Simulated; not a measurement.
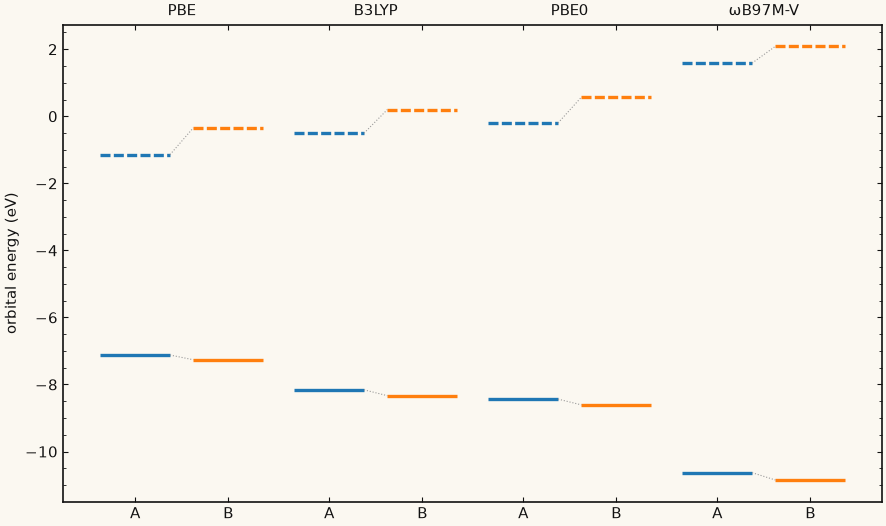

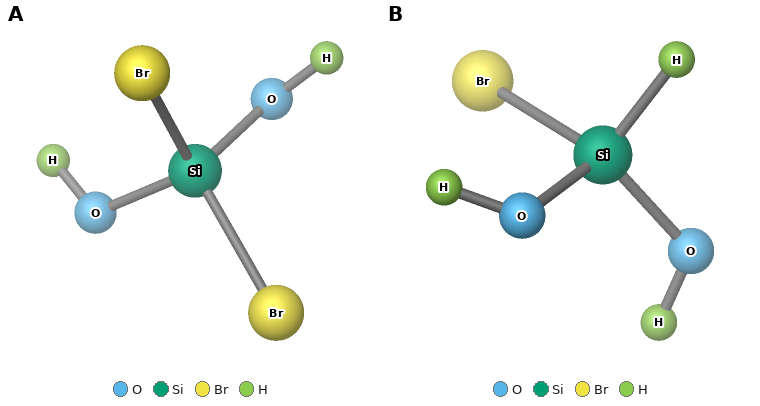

One change: A, SiH₂O₂Br₂ (SMILES O[Si](O)(Br)Br), becomes B, SiH₃O₂Br (SMILES O[SiH](O)Br). Br on Si is replaced by H. HOMO (solid) and LUMO (dashed) computed in def2-TZVPP at PBE0-D4/def2-TZVP geometries, both minima by their frequencies, gas phase. Empty levels above zero depend strongly on the basis.

Q: What does the change do to HOMO and LUMO?

A: PBE: the HOMO falls by 0.14 eV, the LUMO rises by 0.80 eV, and the separation goes from 5.98 to 6.92 eV. B3LYP: the HOMO falls by 0.18 eV, the LUMO rises by 0.70 eV, and the separation goes from 7.65 to 8.53 eV. PBE0: the HOMO falls by 0.17 eV, the LUMO rises by 0.77 eV, and the separation goes from 8.24 to 9.18 eV. ωB97M-V: the HOMO falls by 0.22 eV, the LUMO rises by 0.50 eV, and the separation goes from 12.22 to 12.94 eV.

Q: Do the functionals agree on the effect?

A: They agree on the direction for both levels; the HOMO shift lies between −0.22 and −0.14 eV and the LUMO shift between 0.50 and 0.80 eV, while the separations themselves differ by up to 6.2 eV between functionals.
